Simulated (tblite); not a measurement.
C3H10GaO4 (charge −1): geometry relaxation (part 1 of 3)

- system: C3H10GaO4, charge −1
- method: GFN2-xTB geometry optimisation, gas phase (tblite 0.8.0)

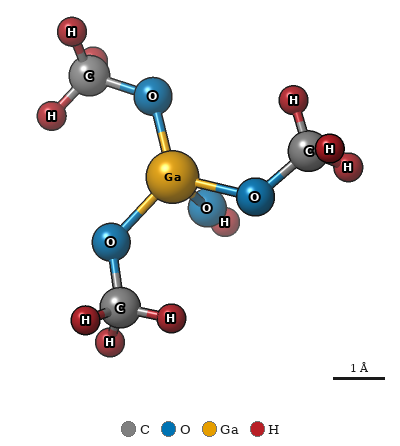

**Figure 1.** The input geometry (ball-and-stick view, seen at a tilt). Sticks mark near contacts. Bond lengths as drawn: C–H 1.08 to 1.11 Å, C–O 1.37 to 1.41 Å, Ga–O 1.74 to 1.97 Å and H–O 0.97 Å.

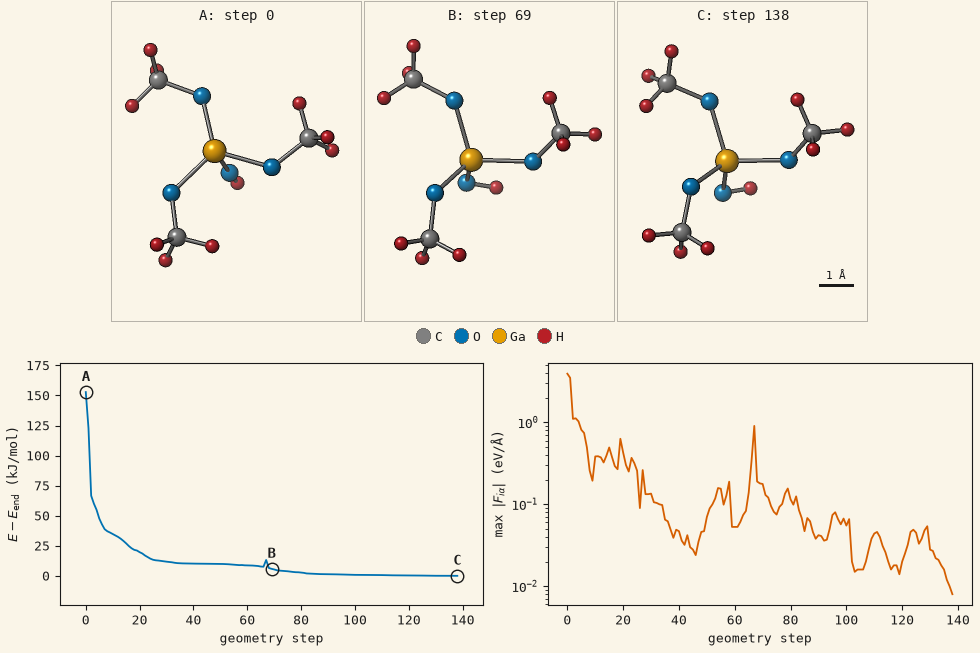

**Figure 2.** Frames of the relaxation (ball-and-stick view, seen at a tilt) above the curves, on which the letters mark them (steps are counted from 0).

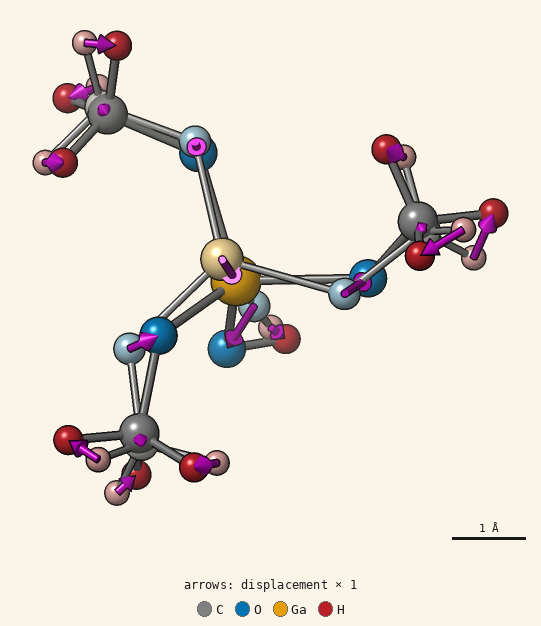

**Figure 3.** Start (faint) and end (solid) with the displacements as pink arrows, at true length (ball-and-stick view, seen at a tilt). The two geometries are laid on each other by the best rigid fit. Over 138 geometry steps the energy falls by 152.8 kJ/mol. The largest force component goes from 3.9 to 0.008 eV/Å. The atom that moves furthest after the best rigid fit is O6 (1.03 Å). By element the largest moves are O 1.03 Å, Ga 0.94 Å, H 0.83 Å, C 0.21 Å. Among the contacts that change: Ga3–O17 1.973 → 1.809 Å, Ga3–O4 1.739 → 1.838 Å, O2–Ga3 1.781 → 1.847 Å, Ga3–O6 1.798 → 1.848 Å. Among the angles that change: Ga3–O17–H18 178.5° → 107.4°, O4–Ga3–O17 95.0° → 117.0°, O2–Ga3–O17 89.5° → 110.3°. (Atoms are counted from 1 in the order of the input.)

The input that produced these results follows, with the program's output.

Input file:
```
{"job": {"kind": "relax", "xc": "GFN2-xTB", "basis": "xTB"}, "charge": -1, "multiplicity": 1}
C     -0.663700     2.725000    -0.015600
O      0.284500     1.740900     0.128600
Ga     0.011800    -0.015300     0.015300
O      1.326100    -1.135800     0.222400
C      2.650000    -0.777300     0.536000
O     -1.647200    -0.602200    -0.354400
C     -1.973700    -1.947300    -0.532900
H     -1.670000     2.338200    -0.238100
H     -0.750300     3.322700     0.912400
H     -0.395800     3.408100    -0.823400
H      2.764000     0.307100     0.687900
H      2.993400    -1.307200     1.429100
H      3.303900    -1.058600    -0.294000
H     -2.798400    -2.219700     0.144100
H     -1.143400    -2.625300    -0.317800
H     -2.318600    -2.123300    -1.537600
O      0.191000     0.100200    -1.946500
H      0.281800     0.132400    -2.912000
```

The first line tells a small driver script what to run in tblite; the rest is the geometry in Å.

Launch command:
```bash
OMP_NUM_THREADS=1 python <driver script> task.json out
```

The program's output:
```
step      E/eV     max force
  0    -796.07504    3.961
  1    -796.38565    3.507
  2    -796.96837    1.104
  3    -797.03617    1.128
  4    -797.08989    1.034
  5    -797.16440    0.860
  6    -797.21483    0.778
  7    -797.25665    0.504
  8    -797.27457    0.277
  9    -797.28567    0.233
 10    -797.29812    0.408
 11    -797.31041    0.423
 12    -797.32356    0.387
 13    -797.33940    0.343
 14    -797.35833    0.421
 15    -797.37927    0.545
 16    -797.40218    0.479
 17    -797.42126    0.322
 18    -797.43491    0.273
 19    -797.44067    0.743
 20    -797.45494    0.587
 21    -797.46631    0.309
 22    -797.48378    0.291
 23    -797.49745    0.458
 24    -797.51101    0.403
 25    -797.52043    0.352
 26    -797.52502    0.112
 27    -797.52716    0.343
 28    -797.53047    0.151
 29    -797.53463    0.182
 30    -797.53680    0.165
 31    -797.53910    0.120
 32    -797.54208    0.132
 33    -797.54630    0.116
 34    -797.54921    0.111
 35    -797.55079    0.084
 36    -797.55158    0.068
 37    -797.55220    0.053
 38    -797.55274    0.054
 39    -797.55312    0.060
 40    -797.55343    0.056
 41    -797.55379    0.045
 42    -797.55420    0.049
 43    -797.55459    0.050
 44    -797.55484    0.033
 45    -797.55499    0.034
 46    -797.55512    0.028
 47    -797.55527    0.035
 48    -797.55546    0.046
 49    -797.55573    0.049
 50    -797.55613    0.077
 51    -797.55673    0.102
 52    -797.55762    0.115
 53    -797.55896    0.130
 54    -797.56086    0.174
 55    -797.56298    0.170
 56    -797.56488    0.109
 57    -797.56654    0.141
 58    -797.56570    0.191
 59    -797.56817    0.055
 60    -797.56863    0.062
 61    -797.56961    0.062
 62    -797.57025    0.074
 63    -797.57179    0.088
 64    -797.57420    0.118
 65    -797.57867    0.167
 66    -797.58022    0.435
 67    -797.52200    1.210
 68    -797.59142    0.213
 69    -797.59840    0.210
 70    -797.60394    0.217
 71    -797.61085    0.182
 72    -797.61391    0.124
 73    -797.61572    0.097
 74    -797.61711    0.089
 75    -797.61947    0.079
 76    -797.62258    0.093
 77    -797.62541    0.111
 78    -797.62758    0.155
 79    -797.62812    0.206
 80    -797.63109    0.167
 81    -797.63327    0.139
 82    -797.63819    0.168
 83    -797.63948    0.101
 84    -797.64053    0.089
 85    -797.64199    0.068
 86    -797.64288    0.074
 87    -797.64379    0.068
 88    -797.64430    0.054
 89    -797.64470    0.050
 90    -797.64512    0.052
 91    -797.64555    0.047
 92    -797.64582    0.036
 93    -797.64605    0.041
 94    -797.64640    0.057
 95    -797.64699    0.078
 96    -797.64784    0.083
 97    -797.64872    0.077
 98    -797.64946    0.072
 99    -797.65003    0.094
100    -797.65047    0.077
101    -797.65081    0.084
102    -797.65107    0.026
103    -797.65117    0.024
104    -797.65120    0.026
105    -797.65128    0.022
106    -797.65135    0.021
107    -797.65145    0.021
108    -797.65160    0.032
109    -797.65187    0.044
110    -797.65233    0.051
111    -797.65299    0.055
112    -797.65368    0.051
113    -797.65417    0.035
114    -797.65440    0.035
115    -797.65453    0.024
116    -797.65460    0.019
117    -797.65466    0.020
118    -797.65471    0.020
119    -797.65478    0.018
120    -797.65485    0.021
121    -797.65497    0.028
122    -797.65518    0.041
123    -797.65553    0.058
124    -797.65604    0.059
125    -797.65658    0.049
126    -797.65705    0.043
127    -797.65748    0.051
128    -797.65781    0.053
129    -797.65797    0.071
130    -797.65823    0.029
131    -797.65836    0.030
132    -797.65844    0.031
133    -797.65853    0.021
134    -797.65861    0.018
135    -797.65867    0.018
136    -797.65869    0.013
137    -797.65871    0.013
138    -797.65872    0.008
```

Trajectory as extended XYZ (Å, eV, eV/Å), 27 of the 139 frames kept, from step=0 to step=138:
```
18
Properties=species:S:1:pos:R:3:forces:R:3 step=0 energy=-796.07504
C    -0.6637    2.7250   -0.0156   -0.7220   0.2500   0.2310
O     0.2845    1.7409    0.1286    0.3900   0.2690   1.0990
Ga    0.0118   -0.0153    0.0153   -0.2030   0.4810  -3.9260
O     1.3261   -1.1358    0.2224    0.9730  -0.5470   1.1040
C     2.6500   -0.7773    0.5360   -0.2520   0.2650  -0.2460
O    -1.6472   -0.6022   -0.3544   -0.8130  -0.4520   1.0980
C    -1.9737   -1.9473   -0.5329    0.0490   0.0800   0.7410
H    -1.6700    2.3382   -0.2381    0.1490  -0.0150  -0.0480
H    -0.7503    3.3227    0.9124    0.0430   0.0470   0.0360
H    -0.3958    3.4081   -0.8234    0.1610   0.0580  -0.1850
H     2.7640    0.3071    0.6879   -0.0030  -0.2320   0.0270
H     2.9934   -1.3072    1.4291   -0.0130  -0.0800   0.2320
H     3.3039   -1.0586   -0.2940    0.0260  -0.0470  -0.1060
H    -2.7984   -2.2197    0.1441   -0.1580  -0.0380   0.1550
H    -1.1434   -2.6253   -0.3178    0.0730   0.0010  -0.1310
H    -2.3186   -2.1233   -1.5376   -0.0400  -0.0010  -0.6290
O     0.1910    0.1002   -1.9465    0.3060   0.0270  -0.4280
H     0.2818    0.1324   -2.9120    0.0330  -0.0670   0.9780
18
Properties=species:S:1:pos:R:3:forces:R:3 step=5 energy=-797.16440
C    -0.6702    2.7397    0.0065   -0.4390   0.0620   0.1720
O     0.2819    1.7638    0.2509    0.0850  -0.3120   0.1230
Ga    0.0380    0.0125   -0.3261   -0.1550   0.0170   0.1860
O     1.3137   -1.1624    0.3146    0.5510   0.2280   0.1880
C     2.6583   -0.7841    0.5448   -0.5010   0.2420  -0.2150
O    -1.7182   -0.6179   -0.2070    0.1380  -0.2810   0.0790
C    -1.9996   -1.9631   -0.5065    0.1920   0.3040   0.5990
H    -1.6647    2.3275   -0.2404    0.2220   0.0880   0.0910
H    -0.7687    3.3530    0.9218   -0.0810   0.0650  -0.1280
H    -0.3849    3.4029   -0.8248    0.1290  -0.0480   0.0220
H     2.7648    0.3036    0.6940   -0.0370  -0.2810  -0.0070
H     3.0138   -1.2987    1.4440    0.0520  -0.0640   0.0740
H     3.3099   -1.0617   -0.3040   -0.2180  -0.0360   0.1310
H    -2.8252   -2.2575    0.1593   -0.0390  -0.2160  -0.0930
H    -1.1407   -2.6219   -0.3253   -0.1040   0.0440   0.0270
H    -2.3061   -2.1084   -1.5431   -0.0910   0.1430  -0.2040
O     0.2439    0.1081   -2.0075    0.2760   0.0680  -0.8120
H     0.2994    0.1270   -2.9477    0.0200  -0.0230  -0.2320
18
Properties=species:S:1:pos:R:3:forces:R:3 step=11 energy=-797.31041
C    -0.6844    2.7350    0.0344    0.0740  -0.0530  -0.0380
O     0.2398    1.7236    0.3060   -0.1120  -0.0830  -0.0160
Ga    0.0263    0.0220   -0.4115    0.3020  -0.0730  -0.0040
O     1.3089   -1.1219    0.3536   -0.3860   0.1300  -0.1130
C     2.6390   -0.7694    0.5553   -0.0710  -0.0600  -0.0090
O    -1.6775   -0.6433   -0.1243   -0.0420   0.0160   0.0530
C    -1.9965   -1.9570   -0.4604   -0.0040  -0.0610  -0.1120
H    -1.6650    2.3311   -0.2239   -0.1140   0.0750  -0.0180
H    -0.7949    3.3835    0.9174    0.0360  -0.0550   0.0660
H    -0.3430    3.3665   -0.7996   -0.0040  -0.0190  -0.0280
H     2.7666    0.3033    0.7044    0.0790   0.1000   0.0220
H     3.0156   -1.2973    1.4457   -0.0220   0.0030   0.0580
H     3.2556   -1.0768   -0.2980    0.0950   0.0250  -0.0990
H    -2.8417   -2.3132    0.1538    0.0520   0.1520   0.0680
H    -1.1517   -2.6317   -0.3031   -0.0020  -0.1120  -0.0240
H    -2.3060   -2.0386   -1.5161    0.0550   0.0020   0.0420
O     0.3525    0.1341   -2.1420    0.2260   0.0860   0.0740
H     0.3018    0.1127   -3.0882   -0.1620  -0.0720   0.0770
18
Properties=species:S:1:pos:R:3:forces:R:3 step=16 energy=-797.40218
C    -0.6993    2.7131    0.0342   -0.0410   0.0560   0.0490
O     0.1688    1.6616    0.3025    0.0030   0.0530   0.0950
Ga    0.0693    0.0166   -0.4619   -0.3250   0.1480  -0.0140
O     1.2585   -1.0521    0.3361    0.3780  -0.1940   0.2210
C     2.6037   -0.7545    0.5470    0.1360   0.0320   0.0130
O    -1.6135   -0.6652   -0.1098    0.1710   0.0220  -0.1200
C    -1.9708   -1.9649   -0.4544   -0.0520   0.1000   0.0950
H    -1.7156    2.3794   -0.2208    0.1260   0.0540  -0.0300
H    -0.7727    3.3487    0.9330    0.0220   0.0230  -0.0300
H    -0.3093    3.3256   -0.7923   -0.1310   0.0600  -0.0110
H     2.7939    0.3174    0.7143   -0.0930  -0.1680  -0.0670
H     2.9547   -1.2991    1.4422   -0.0360  -0.0060  -0.0820
H     3.2160   -1.0740   -0.3135   -0.0230   0.0460   0.1040
H    -2.8207   -2.2584    0.1791   -0.0730  -0.0750   0.0010
H    -1.1624   -2.6944   -0.2977   -0.0970   0.1160  -0.1150
H    -2.2943   -1.9931   -1.5035    0.0040  -0.2590  -0.0610
O     0.5350    0.1936   -2.1739    0.2180   0.0620  -0.2650
H     0.2039    0.0623   -3.0572   -0.1890  -0.0710   0.2180
18
Properties=species:S:1:pos:R:3:forces:R:3 step=21 energy=-797.46631
C    -0.7018    2.7221    0.0346   -0.0490   0.0690   0.0280
O     0.1534    1.6635    0.3101    0.0320   0.0510  -0.0040
Ga    0.0693    0.0307   -0.4667    0.3020  -0.0670  -0.0050
O     1.2739   -1.0710    0.3528   -0.0470   0.0140  -0.0640
C     2.6169   -0.7594    0.5461   -0.0790  -0.0180   0.0290
O    -1.5869   -0.6622   -0.1560   -0.1470  -0.0220  -0.2130
C    -1.9786   -1.9591   -0.4619    0.0090  -0.0970  -0.0560
H    -1.7166    2.4063   -0.2305   -0.0490  -0.0550   0.0760
H    -0.7552    3.3423    0.9396   -0.0790   0.1850  -0.0070
H    -0.3371    3.3383   -0.8005    0.0930   0.0410   0.0350
H     2.7894    0.3079    0.7050   -0.0180   0.0660   0.0460
H     2.9446   -1.3067    1.4383    0.2320  -0.0430   0.0780
H     3.2311   -1.0628   -0.3121    0.0160  -0.0810  -0.0130
H    -2.8229   -2.2324    0.1908   -0.0020  -0.0190  -0.0740
H    -1.1801   -2.6931   -0.3225    0.0810  -0.0320   0.1580
H    -2.2924   -2.0543   -1.5130   -0.1760   0.0480  -0.0090
O     0.6246    0.2248   -2.1883    0.1110   0.0500   0.0910
H     0.1140    0.0276   -2.9623   -0.2310  -0.0900  -0.0940
18
Properties=species:S:1:pos:R:3:forces:R:3 step=27 energy=-797.52716
C    -0.7076    2.7567    0.0395    0.0360  -0.0250   0.0150
O     0.1716    1.7105    0.3122   -0.0070  -0.0650   0.0370
Ga    0.1189    0.0338   -0.4496    0.0340   0.0090  -0.0420
O     1.3083   -1.1192    0.3640   -0.1810   0.0580   0.0100
C     2.6452   -0.7777    0.5584   -0.0840  -0.0150  -0.0100
O    -1.6058   -0.6487   -0.3171    0.0290  -0.0160  -0.0880
C    -1.9904   -1.9744   -0.5021   -0.0140  -0.0060  -0.0340
H    -1.7153    2.4104   -0.2112   -0.0330   0.0010   0.0380
H    -0.7695    3.3981    0.9324   -0.0390   0.0180   0.0170
H    -0.3543    3.3781   -0.7971    0.0450  -0.0380  -0.0070
H     2.7737    0.2931    0.7097    0.1060   0.1370   0.0700
H     3.0154   -1.3127    1.4421    0.0580  -0.0340   0.1270
H     3.2594   -1.0712   -0.2987    0.0660  -0.0400  -0.1310
H    -2.8261   -2.2153    0.1774    0.0690   0.0740   0.0100
H    -1.1772   -2.6816   -0.3060   -0.0290   0.0020  -0.0090
H    -2.3484   -2.1421   -1.5334    0.0430  -0.0070   0.0420
O     0.6595    0.2397   -2.1905   -0.2620  -0.1150  -0.1900
H    -0.0120   -0.0148   -2.8266    0.1620   0.0610   0.1460
18
Properties=species:S:1:pos:R:3:forces:R:3 step=32 energy=-797.54208
C    -0.7076    2.7530    0.0484   -0.0110   0.0120   0.0120
O     0.1552    1.6947    0.3277   -0.0480   0.0320   0.0480
Ga    0.1334    0.0418   -0.4732    0.0290  -0.0010   0.0110
O     1.2949   -1.0935    0.3814    0.1040   0.0630   0.0510
C     2.6422   -0.7757    0.5619    0.0780   0.0260   0.0540
O    -1.5802   -0.6477   -0.3904   -0.0090  -0.0070  -0.0220
C    -1.9836   -1.9733   -0.5152   -0.0100  -0.0070  -0.0400
H    -1.7244    2.4233   -0.1918    0.0060  -0.0300  -0.0530
H    -0.7776    3.4068    0.9331    0.0840  -0.0230   0.0350
H    -0.3385    3.3615   -0.7916   -0.0250  -0.0380   0.0090
H     2.8030    0.2957    0.7287    0.0030  -0.0330  -0.0470
H     3.0217   -1.3111    1.4505   -0.0570  -0.0360  -0.0750
H     3.2496   -1.0764   -0.3079   -0.0820   0.0250   0.0860
H    -2.8072   -2.1773    0.1879   -0.0130   0.0650  -0.0070
H    -1.1856   -2.6922   -0.3039    0.0510   0.0280  -0.0110
H    -2.3531   -2.1665   -1.5362   -0.0190  -0.0560   0.0250
O     0.6612    0.2331   -2.2193   -0.0860  -0.0250   0.0170
H    -0.0579   -0.0336   -2.7866    0.0060   0.0040  -0.0930
18
Properties=species:S:1:pos:R:3:forces:R:3 step=37 energy=-797.55220
C    -0.7100    2.7491    0.0589    0.0030  -0.0190  -0.0030
O     0.1387    1.6851    0.3532    0.0140  -0.0320  -0.0170
Ga    0.1409    0.0467   -0.4810   -0.0490   0.0060  -0.0050
O     1.2974   -1.0585    0.4071   -0.0200   0.0050   0.0110
C     2.6504   -0.7672    0.5747   -0.0220  -0.0010  -0.0150
O    -1.5686   -0.6466   -0.4353   -0.0280   0.0040  -0.0210
C    -1.9793   -1.9723   -0.5242    0.0030   0.0200   0.0120
H    -1.7257    2.4212   -0.1902   -0.0040   0.0220   0.0170
H    -0.7658    3.4083    0.9409    0.0040  -0.0140  -0.0130
H    -0.3322    3.3415   -0.7871   -0.0060   0.0150  -0.0040
H     2.8304    0.3001    0.7348    0.0400   0.0030   0.0320
H     3.0202   -1.3230    1.4500    0.0200  -0.0020   0.0230
H     3.2324   -1.0775   -0.3028    0.0490  -0.0040  -0.0190
H    -2.7986   -2.1439    0.1913   -0.0070  -0.0200   0.0060
H    -1.1792   -2.6867   -0.3046    0.0050   0.0100   0.0170
H    -2.3605   -2.1931   -1.5344   -0.0190  -0.0250  -0.0110
O     0.6351    0.2213   -2.2366    0.0120   0.0260  -0.0020
H    -0.0802   -0.0418   -2.8111    0.0060   0.0070  -0.0090
18
Properties=species:S:1:pos:R:3:forces:R:3 step=42 energy=-797.55420
C    -0.7080    2.7468    0.0597   -0.0060   0.0170  -0.0040
O     0.1385    1.6803    0.3512   -0.0170   0.0230  -0.0150
Ga    0.1327    0.0477   -0.4833    0.0300  -0.0320  -0.0210
O     1.2990   -1.0501    0.4157    0.0090   0.0180  -0.0300
C     2.6550   -0.7675    0.5772    0.0250   0.0010   0.0190
O    -1.5808   -0.6435   -0.4636   -0.0060   0.0160  -0.0040
C    -1.9829   -1.9724   -0.5282   -0.0150  -0.0270   0.0040
H    -1.7265    2.4250   -0.1839   -0.0150  -0.0060   0.0030
H    -0.7603    3.4065    0.9405    0.0170  -0.0020   0.0190
H    -0.3348    3.3417   -0.7871    0.0090  -0.0130  -0.0020
H     2.8477    0.2973    0.7454   -0.0040  -0.0030   0.0000
H     3.0273   -1.3259    1.4519   -0.0170  -0.0120  -0.0120
H     3.2407   -1.0774   -0.3010   -0.0300   0.0050   0.0150
H    -2.7983   -2.1408    0.1928   -0.0060  -0.0090   0.0130
H    -1.1764   -2.6767   -0.2995   -0.0030   0.0030   0.0070
H    -2.3687   -2.2140   -1.5332    0.0050  -0.0070   0.0110
O     0.6279    0.2272   -2.2389    0.0090   0.0170   0.0000
H    -0.0866   -0.0415   -2.8122    0.0150   0.0090  -0.0020
18
Properties=species:S:1:pos:R:3:forces:R:3 step=48 energy=-797.55546
C    -0.7106    2.7467    0.0598    0.0100   0.0020   0.0060
O     0.1313    1.6753    0.3445   -0.0120  -0.0130  -0.0130
Ga    0.1328    0.0443   -0.4946    0.0030   0.0460  -0.0020
O     1.2997   -1.0383    0.4106    0.0010  -0.0210   0.0040
C     2.6566   -0.7656    0.5804   -0.0030  -0.0080  -0.0060
O    -1.5850   -0.6439   -0.4707    0.0040  -0.0320  -0.0120
C    -1.9862   -1.9748   -0.5243    0.0020  -0.0170  -0.0030
H    -1.7333    2.4314   -0.1789    0.0160   0.0110   0.0100
H    -0.7499    3.4020    0.9448   -0.0060   0.0140  -0.0050
H    -0.3344    3.3384   -0.7878   -0.0190   0.0070   0.0020
H     2.8574    0.2970    0.7541   -0.0120  -0.0130   0.0080
H     3.0205   -1.3342    1.4519   -0.0110   0.0010  -0.0100
H     3.2384   -1.0758   -0.2990    0.0140   0.0050   0.0030
H    -2.7999   -2.1436    0.1996    0.0100   0.0210  -0.0030
H    -1.1768   -2.6746   -0.2920   -0.0040  -0.0050   0.0070
H    -2.3718   -2.2250   -1.5276    0.0020  -0.0020   0.0220
O     0.6343    0.2388   -2.2469    0.0030  -0.0030   0.0170
H    -0.0773   -0.0354   -2.8205    0.0020   0.0070  -0.0250
```

Timing: the GFN2-xTB geometry optimisation behind this (18 atoms in its input) took 1.3 s of wall time on one thread of AMD EPYC 9R45. The host was shared with other jobs, which can slow a run.
